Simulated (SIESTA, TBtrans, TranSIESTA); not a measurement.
# Green-function transport: Cr chain with an N atom bridging one bond, part 4 of 5

Aim: the current through Cr chain with an N atom bridging one bond as the bias grows, with the potential solved under bias. The current runs along the third cell vector; the first and last atoms are layers of the leads.

SIESTA 5.4.2, TranSIESTA 5.4.2 and TBtrans 5.4.2; LDA, numerical atomic orbitals (DZP), PseudoDojo norm-conserving files converted to PSML; Green functions with half-infinite leads (the session's first sound run).

So far, conductance (G₀): step 4 (transmission at zero bias) 1.69.

## Step 8: Transmission and current under bias, bias 0.6 V

This step: LDA, numerical atomic orbitals (DZP), PseudoDojo norm-conserving files converted to PSML; open system by non-equilibrium Green functions (TBtrans 5.4.2).

Contents of TBT.fdf:

```
TS.Voltage 0.6 eV
%block TBT.k
  1 0 0 0.0
  0 1 0 0.0
  0 0 1 0.0
%endblock TBT.k
%block TBT.Contour.line
  from -2.0125 eV to 2.0125 eV
  delta 0.025 eV
  method mid-rule
%endblock TBT.Contour.line
TBT.T.Bulk true
TBT.DOS.Gf true
TBT.T.Eig 3
TBT.Elecs.Eta 0.0001 eV
TBT.DOS.A true
TBT.Current.Orb true
%include DEV.fdf
```

The run is started by

```console
$ OMP_NUM_THREADS=1 mpirun -n 4 tbtrans TBT.fdf > main.tbt0.6.out
```

Output:

```text
[set-up: chosen lines alone; mixer, timer, moment and ruler lines and repeats of a warning are left out throughout]
                           *  WELCOME TO TBtrans  *
reinit: Reading from file TBT.fdf
reinit: System Label: DEV
tbt: Number of transport k-points = 1
tbt: Electronic temperature (reference)             =  300.0000 K
tbt: Voltage                                        =    0.6000 Volts
tbt:           >> Electrodes <<
tbt: >> Left
tbt:   Chemical shift                               =    0.300000 eV
tbt:   Electronic temperature                       =  300.000000 K
[...]
Left principal cell is perfect!
 Right principal cell is perfect!
Region (5): [A]-device
  [ 5 -- 9 ]
  [ 1 -- 4 ]
  [ 5 -- 8 ]
  [ 10 -- 13 ]
  [ 6 -- 9 ]
Region (2): [TRI] device region
tbt: [memory] sum of electrode and sparse: 1.190 MB
tbt: Estimated file size of DEV.TBT_UP.nc: 4.492 MB
[...]
Currents (ensure entire Fermi function window):
Left -> Right, V [V] / I [A]: 0.600000     V / 0.355847E-04 A
Left -> Right, V [V] / P [W]: 0.600000     V / -.135181E-04 W
[...]
tbt: Estimated file size of DEV.TBT_DN.nc: 4.492 MB
[...]
Currents (ensure entire Fermi function window):
Left -> Right, V [V] / I [A]: 0.600000     V / 0.169896E-04 A
Left -> Right, V [V] / P [W]: 0.600000     V / -.435411E-05 W
```

The job ended after 5.1 s (4 MPI ranks of Arm Neoverse V1, shared host; peak memory 0.19 GiB).

Each spin; bias 0.6 V; set to 0 where a lead has no channel. Transmission against energy, zero at the mean Fermi level:

| energy (eV) | up | down |
| --- | --- | --- |
| -2.0000 | 1.35 | 0 |
| -1.7500 | 1.67 | 8.1e-4 |
| -1.5000 | 1.86 | 7.3e-5 |
| -1.2500 | 2.54 | 0.00567 |
| -1.0000 | 4.01 | 0.0292 |
| -0.7500 | 3.04 | 0.0918 |
| -0.5000 | 3.04 | 0.227 |
| -0.2500 | 2.78 | 0.463 |
| 0.0000 | 0.965 | 0.752 |
| 0.2500 | 0.909 | 0.959 |
| 0.5000 | 0.815 | 0.994 |
| 0.7500 | 0.850 | 0.911 |
| 1.0000 | 0.861 | 2.03 |
| 1.2500 | 0.488 | 2.37 |
| 1.5000 | 1.37 | 2.47 |
| 1.7500 | 1.37 | 2.41 |
| 2.0000 | 1.33 | 1.54 |

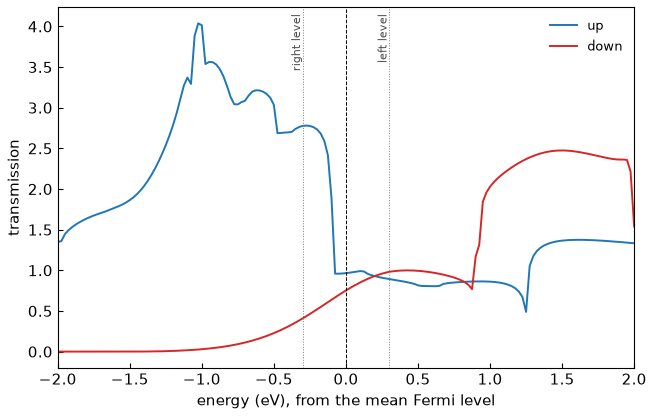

Transmission, plotted against energy.

The current is 52.6 μA for both spins, so I/V is 1.13 G0. TBtrans prints each spin apart.

## Step 9: The open system under bias, bias 0.9 V

This step: LDA, numerical atomic orbitals (DZP), PseudoDojo norm-conserving files converted to PSML; open system by non-equilibrium Green functions (TranSIESTA 5.4.2).

The bias moves on to 0.9 V from the last converged density.

Contents of DEV.fdf:

```
SystemLabel DEV
NumberOfAtoms 13
NumberOfSpecies 2
%block ChemicalSpeciesLabel
  1 24 Cr
  2 7 N
%endblock ChemicalSpeciesLabel
LatticeConstant 1.0 Ang
%block LatticeVectors
  9.000000 0.000000 0.000000
  0.000000 9.000000 0.000000
  0.000000 0.000000 29.000000
%endblock LatticeVectors
AtomicCoordinatesFormat Ang
%block AtomicCoordinatesAndAtomicSpecies
  4.500000 4.500000 1.200000 1
  4.500000 4.500000 3.600000 1
  4.500000 4.500000 6.000000 1
  4.500000 4.500000 8.400000 1
  4.500000 4.500000 10.800000 1
  4.500000 4.500000 13.200000 1
  5.650218 4.500000 14.500000 2
  4.500000 4.500000 15.800000 1
  4.500000 4.500000 18.200000 1
  4.500000 4.500000 20.600000 1
  4.500000 4.500000 23.000000 1
  4.500000 4.500000 25.400000 1
  4.500000 4.500000 27.800000 1
%endblock AtomicCoordinatesAndAtomicSpecies
%block DM.InitSpin
  1 4.00
  2 4.00
  3 4.00
  4 4.00
  5 4.00
  6 4.00
  8 4.00
  9 4.00
  10 4.00
  11 4.00
  12 4.00
  13 4.00
%endblock DM.InitSpin
XC.Functional LDA
XC.Authors PW92
PAO.BasisSize DZP
PAO.EnergyShift 0.01 Ry
PAO.SplitNorm 0.15
Mesh.Cutoff 300 Ry
ElectronicTemperature 300 K
Spin polarized
MaxSCFIterations 120
SCF.MustConverge true
SCF.DM.Tolerance 0.002
SCF.H.Tolerance 0.03 eV
TS.SCF.DM.Tolerance 0.0001
TS.SCF.H.Tolerance 3.675e-04 Ry
SCF.Mixer.Method Pulay
SCF.Mixer.Weight 0.05
SCF.Mixer.History 4
WriteMullikenPop 1
%block kgrid.MonkhorstPack
  1 0 0 0.0
  0 1 0 0.0
  0 0 6 0.0
%endblock kgrid.MonkhorstPack
%block TS.Elecs
  Left
  Right
%endblock TS.Elecs
%block TS.Elec.Left
  HS ELEC.TSHS
  DM-init bulk
  chemical-potential Left
  semi-inf-direction -A3
  electrode-position 1
  bulk true
  Eta 0.0001 eV
  Out-of-core true
  tbt.Out-of-core false
%endblock TS.Elec.Left
%block TS.Elec.Right
  HS ELEC.TSHS
  DM-init bulk
  chemical-potential Right
  semi-inf-direction +A3
  electrode-position end -1
  bulk true
  Eta 0.0001 eV
  Out-of-core true
  tbt.Out-of-core false
%endblock TS.Elec.Right
%block TS.ChemPots
  Left
  Right
%endblock TS.ChemPots
%block TS.ChemPot.Left
  mu V/2
  contour.eq
    begin
      C-Left
      T-Left
    end
%endblock TS.ChemPot.Left
%block TS.Contour.C-Left
  part circle
  from -90.0 eV + V/2 to -10 kT + V/2
  points 40
  method g-legendre
%endblock TS.Contour.C-Left
%block TS.Contour.T-Left
  part tail
  from prev to inf
  points 10
  method g-fermi
%endblock TS.Contour.T-Left
%block TS.ChemPot.Right
  mu -V/2
  contour.eq
    begin
      C-Right
      T-Right
    end
%endblock TS.ChemPot.Right
%block TS.Contour.C-Right
  part circle
  from -90.0 eV - V/2 to -10 kT - V/2
  points 40
  method g-legendre
%endblock TS.Contour.C-Right
%block TS.Contour.T-Right
  part tail
  from prev to inf
  points 10
  method g-fermi
%endblock TS.Contour.T-Right
TS.Elecs.Neglect.Principal true
TS.Contours.Eq.Pole 2.5 eV
%block TS.Contours.nEq
  neq
%endblock TS.Contours.nEq
%block TS.Contour.nEq.neq
  part line
  from -|V|/2 - 5 kT to |V|/2 + 5 kT
  delta 0.02 eV
  method mid-rule
%endblock TS.Contour.nEq.neq
SaveElectrostaticPotential true
DM.UseSaveDM true
SolutionMethod transiesta
TS.Voltage 0.9 eV
TS.SCF.dQ.Converge false
TS.Contours.nEq.Eta 0.005 eV
```

The run is started by

```console
$ OMP_NUM_THREADS=1 mpirun -n 4 siesta DEV.fdf > main.scf0.9.out
```

Output:

```text
[...]
initatomlists: Number of atoms, orbitals, and projectors:     13   241   224
siesta: k-grid: Number of k-points = 4
ts: Voltage                                         =    0.9000 Volts
Attempting to read DM, EDM from TSDE file... Succeeded...
InitMesh: MESH = 96 x 96 x 320 = 2949120
[...]
iscf     Eharris(eV)        E_KS(eV)     FreeEng(eV)     dDmax    Ef(eV) dHmax(eV)
[...]
ts-scf:   27   -36287.822390   -36287.822776   -36287.822776  0.000242 -3.409985  0.001620
ts-q:    60.383    55.295     0.680    55.295     0.663  0.218E-01  0.578E+02
[...]
ts-q:    60.383    55.295     0.680    55.295     0.663  0.218E-01  0.578E+02
ts-scf:   30   -36287.822166   -36287.822219   -36287.822219  0.000020 -3.409985  0.001366
[...]
SCF Convergence by DM+H criterion
max |DM_out - DM_in|         :     0.0000201458
max |H_out - H_in|      (eV) :     0.0013663654
     Q(TS) - Q(dev)          :     0.0217947774
SCF cycle converged after 30 iterations
Total charge                  [Q]  :    115.41874     57.60306    173.02179
Excess charge                [dQ]  :  2.17948E-02
siesta:         Total =  -29255.337384
siesta:         Fermi =      -3.409985
dhscf: Vacuum level (max, mean) =    1.104136    0.218669 eV
Job completed
```

Run time: 37 s. Hardware: 4 MPI ranks; peak memory 1 GiB.

Electrostatic, mean over the points within 1.5 Å of the atoms' projections. The potential energy less that at 0 V, bias 0.9 V by z:

| z (Å) | potential energy less that at 0 V, bias 0.9 V (eV) |
| --- | --- |
| 0 | 0.450 |
| 2 | 0.431 |
| 4 | 0.415 |
| 6 | 0.408 |
| 8 | 0.433 |
| 10 | 0.331 |
| 12 | 0.207 |
| 14 | 0.176 |
| 16 | 0.0846 |
| 18 | -0.0729 |
| 20 | -0.487 |
| 22 | -0.436 |
| 24 | -0.413 |
| 26 | -0.425 |
| 28 | -0.443 |

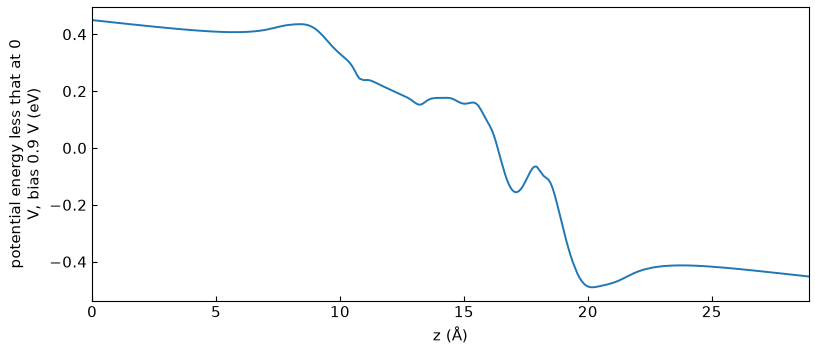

Potential energy less that at 0 V, bias 0.9 V against z.

The open region is not held to a fixed charge; it ends 0.022 electron over neutrality, which is small. Over a third of the bias falls in the electrode layers or within 2 Å of them; a longer scattering region was not tried.

## Step 10: Transmission and current under bias, bias 0.9 V

This step: LDA, numerical atomic orbitals (DZP), PseudoDojo norm-conserving files converted to PSML; open system by non-equilibrium Green functions (TBtrans 5.4.2).

TBT.fdf, as its differences from that of step 8:

```diff
@@ -1,2 +1,2 @@
-TS.Voltage 0.6 eV
+TS.Voltage 0.9 eV
 %block TBT.k
```

The run is started by

```console
$ OMP_NUM_THREADS=1 mpirun -n 4 tbtrans TBT.fdf > main.tbt0.9.out
```

Output:

```text
[set-up: chosen lines alone; mixer, timer, moment and ruler lines and repeats of a warning are left out throughout]
                           *  WELCOME TO TBtrans  *
reinit: Reading from file TBT.fdf
reinit: System Label: DEV
tbt: Number of transport k-points = 1
tbt: Electronic temperature (reference)             =  300.0000 K
tbt: Voltage                                        =    0.9000 Volts
tbt:           >> Electrodes <<
tbt: >> Left
tbt:   Chemical shift                               =    0.450000 eV
tbt:   Electronic temperature                       =  300.000000 K
[...]
Left principal cell is perfect!
 Right principal cell is perfect!
Region (5): [A]-device
  [ 5 -- 9 ]
  [ 1 -- 4 ]
  [ 5 -- 8 ]
  [ 10 -- 13 ]
  [ 6 -- 9 ]
Region (2): [TRI] device region
tbt: [memory] sum of electrode and sparse: 1.190 MB
tbt: Estimated file size of DEV.TBT_UP.nc: 4.492 MB
[...]
Currents (ensure entire Fermi function window):
Left -> Right, V [V] / I [A]: 0.900000     V / 0.454721E-04 A
Left -> Right, V [V] / P [W]: 0.900000     V / -.249735E-04 W
[...]
tbt: Estimated file size of DEV.TBT_DN.nc: 4.492 MB
[...]
Currents (ensure entire Fermi function window):
Left -> Right, V [V] / I [A]: 0.900000     V / 0.237755E-04 A
Left -> Right, V [V] / P [W]: 0.900000     V / -.837841E-05 W
```

Elapsed: 5 s, on 4 MPI ranks; peak memory 0.2 GiB.

Each spin; bias 0.9 V; set to 0 where a lead has no channel. Table of transmission by energy, zero at the mean Fermi level:

| energy (eV) | up | down |
| --- | --- | --- |
| -2.0000 | 1.37 | 0 |
| -1.7500 | 1.68 | 0 |
| -1.5000 | 1.87 | 7.7e-7 |
| -1.2500 | 2.42 | 0.00387 |
| -1.0750 | 3.19 | 0.0149 |
| -1.0000 | 2.30 | 0.0231 |
| -0.9000 | 3.35 | 0.0388 |
| -0.7500 | 3.04 | 0.0762 |
| -0.5000 | 2.58 | 0.196 |
| -0.2500 | 1.83 | 0.420 |
| 0.0000 | 0.974 | 0.719 |
| 0.2500 | 0.947 | 0.948 |
| 0.5000 | 0.879 | 0.998 |
| 0.5750 | 1.33 | 0.989 |
| 0.7500 | 0.849 | 0.939 |
| 1.0000 | 0.847 | 0.722 |
| 1.2500 | 0.769 | 2.34 |
| 1.5000 | 1.25 | 2.45 |
| 1.7500 | 1.36 | 2.48 |
| 1.8000 | 1.36 | 2.51 |
| 2.0000 | 1.34 | 1.55 |

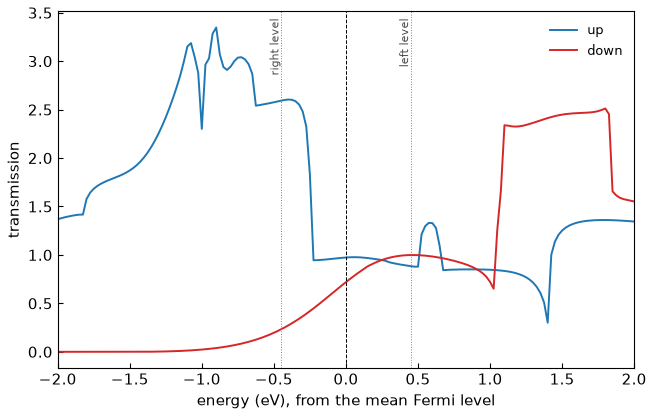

Transmission against energy.

The current is 69.2 μA for both spins, so I/V is 0.993 G0. TBtrans prints each spin apart.

## Step 11: Self-consistent junction under bias, bias 1.2 V

This step: LDA, numerical atomic orbitals (DZP), PseudoDojo norm-conserving files converted to PSML; open system by non-equilibrium Green functions (TranSIESTA 5.4.2).

The bias moves on to 1.2 V from the last converged density.

DEV.fdf, as its differences from that of step 9:

```diff
@@ -150,3 +150,3 @@
 SolutionMethod transiesta
-TS.Voltage 0.9 eV
+TS.Voltage 1.2 eV
 TS.SCF.dQ.Converge false
```

The run is started by

```console
$ OMP_NUM_THREADS=1 mpirun -n 4 siesta DEV.fdf > main.scf1.2.out
```

Output:

```text
[...]
initatomlists: Number of atoms, orbitals, and projectors:     13   241   224
siesta: k-grid: Number of k-points = 4
ts: Voltage                                         =    1.2000 Volts
Attempting to read DM, EDM from TSDE file... Succeeded...
InitMesh: MESH = 96 x 96 x 320 = 2949120
[...]
iscf     Eharris(eV)        E_KS(eV)     FreeEng(eV)     dDmax    Ef(eV) dHmax(eV)
[...]
ts-scf:   22   -36287.391441   -36287.393915   -36287.393915  0.000231 -3.409985  0.002368
ts-q:    60.410    55.295     0.674    55.295     0.645  0.244E-01  0.578E+02
[...]
ts-q:    60.410    55.295     0.674    55.295     0.645  0.245E-01  0.578E+02
ts-scf:   25   -36287.390153   -36287.390211   -36287.390211  0.000085 -3.409985  0.002231
[...]
SCF Convergence by DM+H criterion
max |DM_out - DM_in|         :     0.0000848990
max |H_out - H_in|      (eV) :     0.0022314058
     Q(TS) - Q(dev)          :     0.0244530255
SCF cycle converged after 25 iterations
Total charge                  [Q]  :    115.42389     57.60056    173.02445
Excess charge                [dQ]  :  2.44530E-02
siesta:         Total =  -29254.905376
siesta:         Fermi =      -3.409985
dhscf: Vacuum level (max, mean) =    1.134236    0.230424 eV
Job completed
```

Elapsed: 33 s, on 4 MPI ranks; peak memory 1.1 GiB.

Electrostatic, mean over the points within 1.5 Å of the atoms' projections. Table of potential energy less that at 0 V, bias 1.2 V by z:

| z (Å) | potential energy less that at 0 V, bias 1.2 V (eV) |
| --- | --- |
| 0 | 0.600 |
| 2 | 0.574 |
| 4 | 0.552 |
| 6 | 0.543 |
| 8 | 0.577 |
| 10 | 0.438 |
| 12 | 0.279 |
| 14 | 0.216 |
| 16 | 0.0979 |
| 18 | -0.140 |
| 20 | -0.642 |
| 22 | -0.572 |
| 24 | -0.546 |
| 26 | -0.564 |
| 28 | -0.591 |

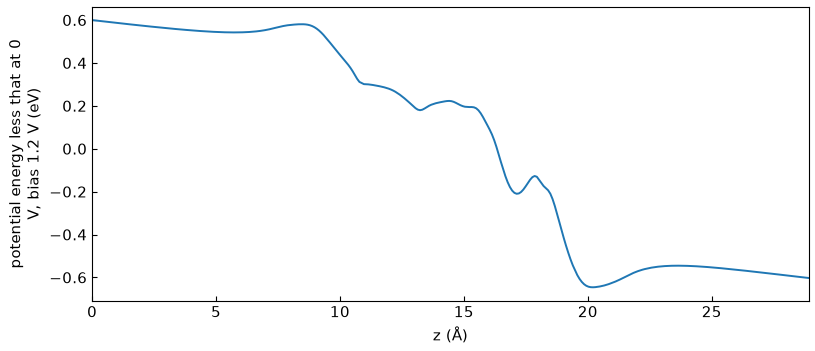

Potential energy less that at 0 V, bias 1.2 V, plotted against z.

The open region is not held to a fixed charge; it ends 0.025 electron over neutrality, which is small. Over a third of the bias falls in the electrode layers or within 2 Å of them; a longer scattering region was not tried.

## Step 12: Transmission and current under bias, bias 1.2 V

This step: LDA, numerical atomic orbitals (DZP), PseudoDojo norm-conserving files converted to PSML; open system by non-equilibrium Green functions (TBtrans 5.4.2).

TBT.fdf, as its differences from that of step 10:

```diff
@@ -1,2 +1,2 @@
-TS.Voltage 0.9 eV
+TS.Voltage 1.2 eV
 %block TBT.k
```

The run is started by

```console
$ OMP_NUM_THREADS=1 mpirun -n 4 tbtrans TBT.fdf > main.tbt1.2.out
```

Output:

```text
[set-up: chosen lines alone; mixer, timer, moment and ruler lines and repeats of a warning are left out throughout]
                           *  WELCOME TO TBtrans  *
reinit: Reading from file TBT.fdf
reinit: System Label: DEV
tbt: Number of transport k-points = 1
tbt: Electronic temperature (reference)             =  300.0000 K
tbt: Voltage                                        =    1.2000 Volts
tbt:           >> Electrodes <<
tbt: >> Left
tbt:   Chemical shift                               =    0.600000 eV
tbt:   Electronic temperature                       =  300.000000 K
[...]
Left principal cell is perfect!
 Right principal cell is perfect!
Region (5): [A]-device
  [ 5 -- 9 ]
  [ 1 -- 4 ]
  [ 5 -- 8 ]
  [ 10 -- 13 ]
  [ 6 -- 9 ]
Region (2): [TRI] device region
tbt: [memory] sum of electrode and sparse: 1.190 MB
tbt: Estimated file size of DEV.TBT_UP.nc: 4.492 MB
[...]
Currents (ensure entire Fermi function window):
Left -> Right, V [V] / I [A]:  1.20000     V / 0.606945E-04 A
Left -> Right, V [V] / P [W]:  1.20000     V / -.386364E-04 W
[...]
tbt: Estimated file size of DEV.TBT_DN.nc: 4.492 MB
[...]
Currents (ensure entire Fermi function window):
Left -> Right, V [V] / I [A]:  1.20000     V / 0.299904E-04 A
Left -> Right, V [V] / P [W]:  1.20000     V / -.130639E-04 W
```

Elapsed: 5.1 s, on 4 MPI ranks; peak memory 0.2 GiB.

Each spin; bias 1.2 V; set to 0 where a lead has no channel. Table of transmission by energy, zero at the mean Fermi level:

| energy (eV) | up | down |
| --- | --- | --- |
| -2.000 | 1.43 | 0 |
| -1.800 | 1.45 | 0 |
| -1.600 | 1.90 | 0 |
| -1.400 | 2.00 | 1.8e-4 |
| -1.200 | 2.51 | 0.00489 |
| -1.100 | 2.97 | 0.0108 |
| -1.000 | 2.45 | 0.0201 |
| -0.900 | 2.84 | 0.0342 |
| -0.800 | 2.01 | 0.0546 |
| -0.750 | 2.56 | 0.0678 |
| -0.600 | 2.40 | 0.124 |
| -0.400 | 1.63 | 0.250 |
| -0.200 | 0.932 | 0.451 |
| 0.000 | 0.980 | 0.709 |
| 0.200 | 0.960 | 0.909 |
| 0.400 | 1.52 | 0.993 |
| 0.600 | 1.71 | 0.987 |
| 0.650 | 1.72 | 0.976 |
| 0.800 | 1.28 | 0.930 |
| 1.000 | 0.843 | 0.821 |
| 1.200 | 0.812 | 1.38 |
| 1.400 | 0.665 | 2.32 |
| 1.600 | 1.10 | 2.41 |
| 1.625 | 1.17 | 2.41 |
| 1.800 | 1.33 | 1.60 |
| 2.000 | 1.32 | 1.55 |

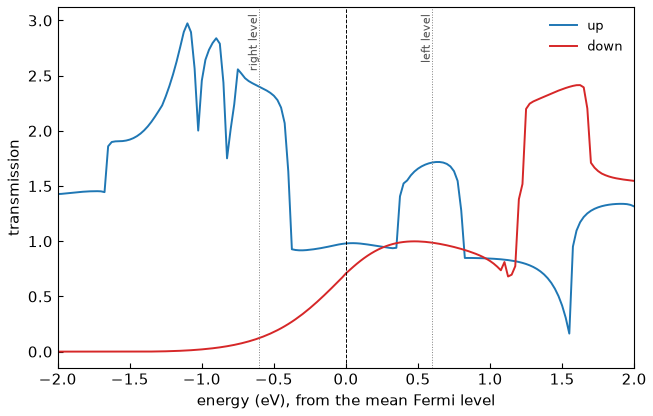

Transmission against energy.

The current is 90.7 μA for both spins, so I/V is 0.975 G0. TBtrans prints each spin apart.

## Step 13: Side by side

The series side by side:

| bias (V) | current (A, both spins) |
| --- | --- |
| 0.3 | 3.45e-5 |
| 0.6 | 5.26e-5 |
| 0.9 | 6.92e-5 |
| 1.2 | 9.07e-5 |

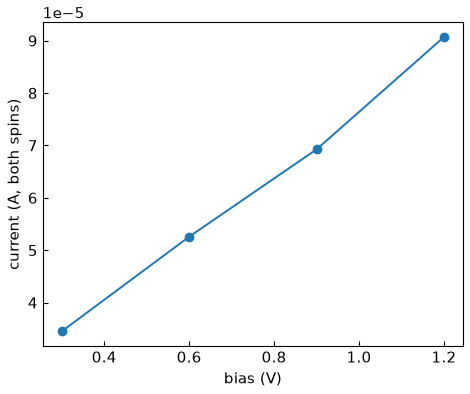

The series as plots.

The runs together, line up. Table of transmission, up by energy, zero at the mean Fermi level:

| energy (eV) | 0.3 | 0.6 | 0.9 | 1.2 |
| --- | --- | --- | --- | --- |
| -2.000 | 1.54 | 1.35 | 1.37 | 1.43 |
| -1.500 | 1.94 | 1.86 | 1.87 | 1.92 |
| -1.100 | 4.49 | 3.37 | 3.15 | 2.97 |
| -1.075 | 4.62 | 3.29 | 3.19 | 2.89 |
| -1.000 | 4.77 | 4.01 | 2.30 | 2.45 |
| -0.900 | 4.41 | 3.53 | 3.35 | 2.84 |
| -0.500 | 3.48 | 3.04 | 2.58 | 2.32 |
| -0.400 | 3.61 | 2.70 | 2.60 | 1.63 |
| 0.000 | 2.61 | 0.965 | 0.974 | 0.980 |
| 0.500 | 0.791 | 0.815 | 0.879 | 1.66 |
| 1.000 | 0.880 | 0.861 | 0.847 | 0.843 |
| 1.500 | 1.34 | 1.37 | 1.25 | 0.418 |
| 2.000 | 1.28 | 1.33 | 1.34 | 1.32 |

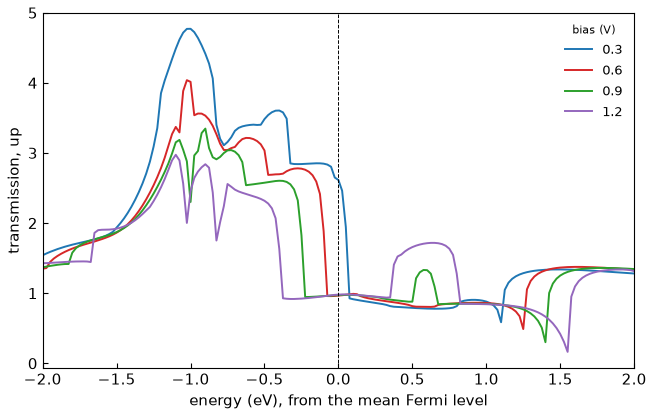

Transmission, up, plotted against energy.

## Step 14: The I-V curve

This step: LDA, numerical atomic orbitals (DZP), PseudoDojo norm-conserving files converted to PSML; open system by non-equilibrium Green functions (SIESTA post-processed).

The currents of all voltages are gathered, beside the estimate that a fixed zero-bias T(E) would give.

The current through one cell, both spins by bias:

| bias (V) | self-consistent (μA) | from the zero-bias transmission (μA) |
| --- | --- | --- |
| 0.000 | 0 | 0 |
| 0.300 | 34.5 | 38.6 |
| 0.600 | 52.6 | 74.6 |
| 0.900 | 69.2 | 109 |
| 1.200 | 90.7 | 142 |

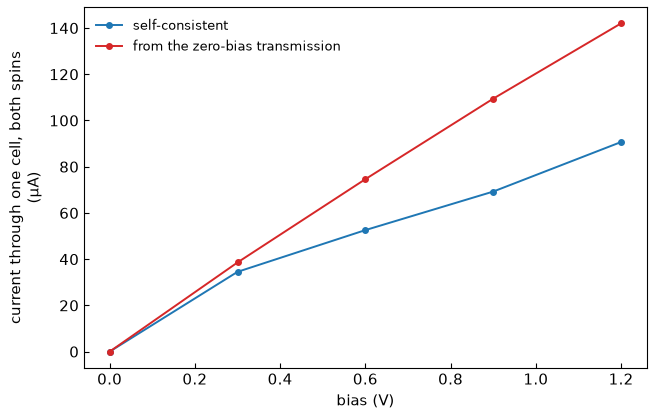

Current through one cell, both spins, plotted against bias.

(Continued in part 5 of 5.)

[Logs are printed without paths, hosts, clocks, repeated set-up lines and the standing remarks that a program may print on its own settings, such as how far it seeks lower states.]

[Hosts, paths, dates, database ids (printed as entryN), source tags and the programs' standing remarks are cut or masked in the printed files.]

[The hand estimate by Mott's formula is printed only where it lies within 25 % of the full integral.]
